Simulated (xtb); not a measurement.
**Geometry relaxation, with input and output: Ge2NH6 (part 1 of 4)**

- system: Ge2NH6, multiplicity 2, SMILES [GeH3][N][GeH3]
- method: GFN2-xTB (xtb 6.7.1)

The geometry: force field.

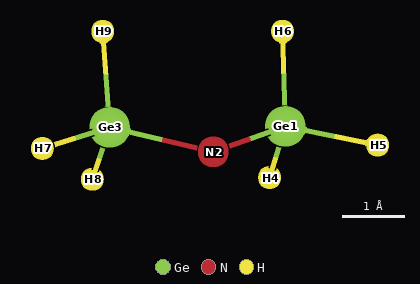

The starting structure (ball-and-stick view, seen at a tilt; atoms are numbered from 1 in the order of the input). Sticks mark near contacts. Bond lengths as drawn: Ge–H 1.49 to 1.61 Å and Ge–N 1.80 to 1.86 Å.

**Input file (struc.tmol)**
```
$coord
     -1.144418141073      1.889159206788     -1.596440630084  ge
      1.941504620441      0.647609142909     -0.890816895149  n
      1.412192332933     -1.904088043173      1.459435486048  ge
     -2.809833774706     -0.117163019727     -2.715347468475  h
     -0.965083131846      4.108264594936     -3.625439570095  h
     -2.438691563830      3.077985911790      0.825054426012  h
      4.115634526822     -3.082899199714      2.181310865656  h
     -0.195019736061     -3.945748148219      0.350733168731  h
      0.251144601963     -0.760425792549      3.979196300624  h
$end
```

**File .CHRG**
```
0
```

**File .UHF**
```
1
```

Hardware: 1 thread of Arm Neoverse V1, 24 GiB of memory available, shared host.

Launched with:
```bash
xtb struc.tmol --json --gfn 2 --opt > out.txt
```

**Log**
```
* xtb version 6.7.1
   ID    Z sym.   atoms
    1   32 ge     1, 3
    2    7 n      2
    3    1 h      4-9

           -------------------------------------------------
          |                Calculation Setup                |
           -------------------------------------------------

          program call               : xtb struc.tmol --json --gfn 2 --opt
          coordinate file            : struc.tmol
          omp threads                :                     1

molecular fragmentation (1/2 indicates fragments):
111112112
# atoms in fragment 1/2:     7     2
 fragment masses (1/2) :      163.29        2.02
CMA distance (Bohr)    :   3.122
constraining FC (au)   :  0.0500

           -------------------------------------------------
          |                 G F N 2 - x T B                 |
           -------------------------------------------------

      * Hamiltonian:
        H0-scaling (s, p, d)           1.850000    2.230000    2.230000
        zeta-weighting                 0.500000
      * Dispersion:
        s8                             2.700000
        a1                             0.520000
        a2                             5.000000
        s9                             5.000000
      * Repulsion:
        kExp                           1.500000    1.000000
        rExp                           1.000000
      * Coulomb:
        alpha                          2.000000
        third order                    shell-resolved
        anisotropic                    true
        a3                             3.000000
        a5                             4.000000
        cn-shift                       1.200000
        cn-exp                         4.000000
        max-rad                        5.000000

          ...................................................
          :                      SETUP                      :
          :.................................................:
          :  # basis functions                  30          :
          :  # atomic orbitals                  28          :
          :  # shells                           14          :
          :  # electrons                        19          :
          :  max. iterations                   250          :
          :  Hamiltonian                  GFN2-xTB          :
          :  restarted?                      false          :
          :  GBSA solvation                  false          :
          :  PC potential                    false          :
          :  electronic temp.          300.0000000     K    :
          :  accuracy                    1.0000000          :
          :  -> integral cutoff          0.2500000E+02      :
          :  -> integral neglect         0.1000000E-07      :
          :  -> SCF convergence          0.1000000E-05 Eh   :
          :  -> wf. convergence          0.1000000E-03 e    :
          :  Broyden damping             0.4000000          :
          :  net charge                          0          :
          :  unpaired electrons                  1          :
          ...................................................

 iter      E             dE          RMSdq      gap      omega  full diag
   1     -9.5373304 -0.953733E+01  0.657E+00    4.26       0.0  T
   2     -9.4584205  0.789100E-01  0.737E+00    7.83       1.0  T
   3     -9.7544320 -0.296012E+00  0.347E+00    6.41       1.0  T
   4     -9.7165565  0.378755E-01  0.364E+00    6.81       1.0  T
   5     -9.7436501 -0.270936E-01  0.216E+00    7.02       1.0  T
   6     -9.7598271 -0.161770E-01  0.957E-01    6.61       1.0  T
   7     -9.7622775 -0.245041E-02  0.322E-01    6.56       1.0  T
   8     -9.7622221  0.554691E-04  0.293E-01    6.61       1.0  T
   9     -9.7623806 -0.158559E-03  0.147E-01    6.58       1.0  T
  10     -9.7624347 -0.540674E-04  0.959E-02    6.58       1.0  T
  11     -9.7624502 -0.155437E-04  0.427E-02    6.58       1.0  T
  12     -9.7624494  0.781703E-06  0.438E-02    6.57       1.0  T
  13     -9.7624533 -0.390172E-05  0.825E-03    6.57       4.0  T
  14     -9.7624535 -0.111967E-06  0.554E-03    6.57       6.0  T
  15     -9.7624535 -0.629850E-07  0.133E-03    6.57      25.0  T
  16     -9.7624535 -0.356681E-08  0.245E-04    6.57     136.0  T
  17     -9.7624535 -0.952660E-10  0.965E-05    6.57     345.4  T

   *** convergence criteria satisfied after 17 iterations ***

         #    Occupation            Energy/Eh            Energy/eV
      -------------------------------------------------------------
         1        2.0000           -0.6496773             -17.6786
       ...           ...                  ...                  ...
         4        2.0000           -0.4688358             -12.7577
         5        2.0000           -0.4557329             -12.4011
         6        2.0000           -0.4528329             -12.3222
         7        2.0000           -0.4473828             -12.1739
         8        2.0000           -0.4270899             -11.6217
         9        1.8012           -0.4062454             -11.0545
        10        1.1988           -0.4035965             -10.9824 (HOMO)
        11                         -0.1620008              -4.4083 (LUMO)
        12                         -0.1387612              -3.7759
        13                         -0.1297639              -3.5311
        14                         -0.1092805              -2.9737
        15                         -0.0995420              -2.7087
       ...                                ...                  ...
        28                          1.3346213              36.3169
      -------------------------------------------------------------
                  HL-Gap            0.2415957 Eh            6.5742 eV
             Fermi-level           -0.3438598 Eh           -9.3569 eV

 SCC (total)                   0 d,  0 h,  0 min,  0.010 sec
 SCC setup                      ...        0 min,  0.000 sec (  0.560%)
 Dispersion                     ...        0 min,  0.000 sec (  0.277%)
 classical contributions        ...        0 min,  0.000 sec (  0.063%)
 integral evaluation            ...        0 min,  0.005 sec ( 44.295%)
 iterations                     ...        0 min,  0.005 sec ( 44.020%)
 molecular gradient             ...        0 min,  0.001 sec (  9.760%)
 printout                       ...        0 min,  0.000 sec (  0.875%)

         :::::::::::::::::::::::::::::::::::::::::::::::::::::
         ::                     SUMMARY                     ::
         :::::::::::::::::::::::::::::::::::::::::::::::::::::
         :: total energy              -9.724733515175 Eh    ::
         :: gradient norm              0.061813445096 Eh/a0 ::
         :: HOMO-LUMO gap              6.574154706750 eV    ::
         ::.................................................::
         :: SCC energy                -9.762451362552 Eh    ::
         :: -> isotropic ES            0.000687765833 Eh    ::
         :: -> anisotropic ES          0.001763967750 Eh    ::
         :: -> anisotropic XC          0.005367818843 Eh    ::
         :: -> dispersion             -0.004956046344 Eh    ::
         :: repulsion energy           0.037717847377 Eh    ::
         :: add. restraining           0.000000000000 Eh    ::
         :: total charge               0.000000000073 e     ::
         :::::::::::::::::::::::::::::::::::::::::::::::::::::

      -----------------------------------------------------------
     |                   =====================                   |
     |                        A N C O P T                        |
     |                   =====================                   |
     |               Approximate Normal Coordinate               |
     |                Rational Function Optimizer                |
      -----------------------------------------------------------

          ...................................................
          :                      SETUP                      :
          :.................................................:
          :   optimization level            normal          :
          :   max. optcycles                   200          :
          :   ANC micro-cycles                  20          :
          :   degrees of freedom                21          :
          :.................................................:
          :   RF solver                   davidson          :
          :   write xtbopt.log                true          :
          :   linear?                        false          :
          :   energy convergence         0.5000000E-05 Eh   :
          :   grad. convergence          0.1000000E-02 Eh/α :
          :   maximum RF displ.          1.0000000          :
          :   Hlow (freq-cutoff)         0.1000000E-01      :
          :   Hmax (freq-cutoff)         5.0000000          :
          :   S6 in model hess.         20.0000000          :
          ...................................................

generating ANC from exact Hessian ...
Using Lindh-Hessian (1995)
 Shifting diagonal of input Hessian by    9.8224284639397141E-003
 Lowest  eigenvalues of input Hessian
    0.000000    0.000000    0.000000    0.000000    0.000000    0.000000
    0.010000    0.010739    0.013142    0.016237    0.017086    0.017932
    0.018984    0.022382    0.023034    0.024344    0.030095    0.037675
 Highest eigenvalues
    0.337349    0.353966    0.465649    0.474594    0.688447    0.911211

........................................................................
.............................. CYCLE    1 ..............................
........................................................................

 iter      E             dE          RMSdq      gap      omega  full diag
   1     -9.7624535 -0.976245E+01  0.382E-05    6.57       0.0  T
   2     -9.7624535  0.174971E-11  0.420E-05    6.57     794.4  T
   3     -9.7624535 -0.403588E-11  0.107E-05    6.57    3107.1  T
     SCC iter.                  ...        0 min,  0.001 sec
     gradient                   ...        0 min,  0.001 sec
 * total energy  :    -9.7247335 Eh     change       -0.1875833E-10 Eh
   gradient norm :     0.0618135 Eh/α   predicted     0.0000000E+00 (-100.00%)
   displ. norm   :     0.3442658 α      lambda       -0.1538495E-01
   maximum displ.:     0.1867909 α      in ANC's #14, #3, #9, ...

........................................................................
.............................. CYCLE    2 ..............................
........................................................................

 iter      E             dE          RMSdq      gap      omega  full diag
   1     -9.7759087 -0.977591E+01  0.158E+00    6.96       0.0  T
   2     -9.7767808 -0.872076E-03  0.146E+00    6.65       1.0  T
   3     -9.7798141 -0.303338E-02  0.746E-01    6.83       1.0  T
   4     -9.7779402  0.187398E-02  0.106E+00    6.77       1.0  T
   5     -9.7782673 -0.327177E-03  0.950E-01    6.81       1.0  T
   6     -9.7788478 -0.580462E-03  0.812E-01    6.81       1.0  T
   7     -9.7801456 -0.129783E-02  0.281E-01    6.80       1.0  T
   8     -9.7803225 -0.176883E-03  0.217E-02    6.82       1.5  T
   9     -9.7803211  0.138702E-05  0.308E-02    6.82       1.1  T
  10     -9.7803231 -0.198187E-05  0.705E-03    6.82       4.7  T
  11     -9.7803233 -0.153126E-06  0.146E-03    6.82      22.9  T
  12     -9.7803233  0.128887E-09  0.150E-03    6.82      22.2  T
  13     -9.7803233 -0.424531E-08  0.265E-04    6.82     125.8  T
  14     -9.7803233 -0.125715E-09  0.699E-05    6.82     477.0  T
     SCC iter.                  ...        0 min,  0.003 sec
     gradient                   ...        0 min,  0.001 sec
 * total energy  :    -9.7351656 Eh     change       -0.1043211E-01 Eh
   gradient norm :     0.0256688 Eh/α   predicted    -0.8604180E-02 ( -17.52%)
   displ. norm   :     0.4398309 α      lambda       -0.6759379E-02
   maximum displ.:     0.3789486 α      in ANC's #3, #14, #15, ...

........................................................................
.............................. CYCLE    3 ..............................
........................................................................

 iter      E             dE          RMSdq      gap      omega  full diag
   1     -9.7958860 -0.979589E+01  0.993E-01    6.93       0.0  T
   2     -9.7950376  0.848361E-03  0.981E-01    6.79       1.0  T
   3     -9.7967799 -0.174227E-02  0.455E-01    6.88       1.0  T
   4     -9.7961037  0.676143E-03  0.615E-01    6.88       1.0  T
   5     -9.7968550 -0.751291E-03  0.117E-01    6.87       1.0  T
   6     -9.7968836 -0.285444E-04  0.398E-02    6.86       1.0  T
   7     -9.7968833  0.261864E-06  0.362E-02    6.86       1.0  T
   8     -9.7968861 -0.279464E-05  0.106E-02    6.86       3.2  T
   9     -9.7968860  0.127902E-06  0.123E-02    6.86       2.7  T
  10     -9.7968863 -0.291328E-06  0.438E-03    6.86       7.6  T
  11     -9.7968863 -0.334061E-07  0.182E-03    6.86      18.3  T
  12     -9.7968863 -0.583183E-08  0.501E-04    6.86      66.5  T
  13     -9.7968863 -0.547773E-09  0.397E-05    6.86     839.7  T
     SCC iter.                  ...        0 min,  0.002 sec
     gradient                   ...        0 min,  0.001 sec
 * total energy  :    -9.7384035 Eh     change       -0.3237895E-02 Eh
   gradient norm :     0.0223228 Eh/α   predicted    -0.4033492E-02 (  24.57%)
   displ. norm   :     0.3717295 α      lambda       -0.2733109E-02
   maximum displ.:     0.3332911 α      in ANC's #3, #4, #6, ...

........................................................................
.............................. CYCLE    4 ..............................
........................................................................

 iter      E             dE          RMSdq      gap      omega  full diag
   1     -9.7960639 -0.979606E+01  0.604E-01    6.93       0.0  T
   2     -9.7958366  0.227370E-03  0.575E-01    6.89       1.0  T
   3     -9.7960947 -0.258091E-03  0.344E-01    6.93       1.0  T
   4     -9.7961116 -0.169597E-04  0.187E-01    6.93       1.0  T
   5     -9.7961919 -0.802664E-04  0.409E-02    6.92       1.0  T
   6     -9.7961937 -0.184418E-05  0.171E-02    6.92       2.0  T
   7     -9.7961940 -0.269225E-06  0.841E-03    6.92       4.0  T
   8     -9.7961942 -0.203074E-06  0.325E-03    6.92      10.3  T
   9     -9.7961942 -0.114803E-07  0.256E-03    6.92      13.0  T
  10     -9.7961942 -0.919922E-08  0.896E-04    6.92      37.2  T
  11     -9.7961942 -0.109961E-08  0.356E-04    6.92      93.6  T
     SCC iter.                  ...        0 min,  0.002 sec
     gradient                   ...        0 min,  0.001 sec
 * total energy  :    -9.7404059 Eh     change       -0.2002351E-02 Eh
   gradient norm :     0.0160560 Eh/α   predicted    -0.1555388E-02 ( -22.32%)
   displ. norm   :     0.4401181 α      lambda       -0.2189622E-02
   maximum displ.:     0.4200263 α      in ANC's #3, #13, #9, ...

........................................................................
.............................. CYCLE    5 ..............................
........................................................................

 iter      E             dE          RMSdq      gap      omega  full diag
   1     -9.7950805 -0.979508E+01  0.793E-01    6.94       0.0  T
   2     -9.7941565  0.923974E-03  0.101E+00    6.87       1.0  T
   3     -9.7959481 -0.179162E-02  0.236E-01    6.93       1.0  T
   4     -9.7957058  0.242374E-03  0.343E-01    6.92       1.0  T
   5     -9.7959024 -0.196588E-03  0.180E-01    6.93       1.0  T
   6     -9.7959593 -0.569544E-04  0.527E-02    6.93       1.0  T
   7     -9.7959614 -0.212951E-05  0.427E-02    6.92       1.0  T
   8     -9.7959647 -0.321994E-05  0.148E-02    6.93       2.2  T
   9     -9.7959651 -0.395680E-06  0.349E-03    6.93       9.6  T
  10     -9.7959651 -0.683704E-08  0.315E-03    6.93      10.6  T
  11     -9.7959651 -0.121246E-07  0.179E-03    6.93      18.7  T
  12     -9.7959651 -0.613591E-08  0.170E-04    6.93     196.6  T
  13     -9.7959651 -0.533440E-11  0.136E-04    6.93     245.1  T
     SCC iter.                  ...        0 min,  0.003 sec
     gradient                   ...        0 min,  0.001 sec
 * total energy  :    -9.7420479 Eh     change       -0.1642067E-02 Eh
   gradient norm :     0.0116425 Eh/α   predicted    -0.1306878E-02 ( -20.41%)
   displ. norm   :     0.4865992 α      lambda       -0.1635319E-02
   maximum displ.:     0.4569487 α      in ANC's #3, #7, #13, ...

........................................................................
.............................. CYCLE    6 ..............................
........................................................................
```

Cost: the xtb run behind this (9 atoms in its input) needed 0.11 s (wall time) on one thread of Arm Neoverse V1. The machine was shared with other jobs, which can slow a run.
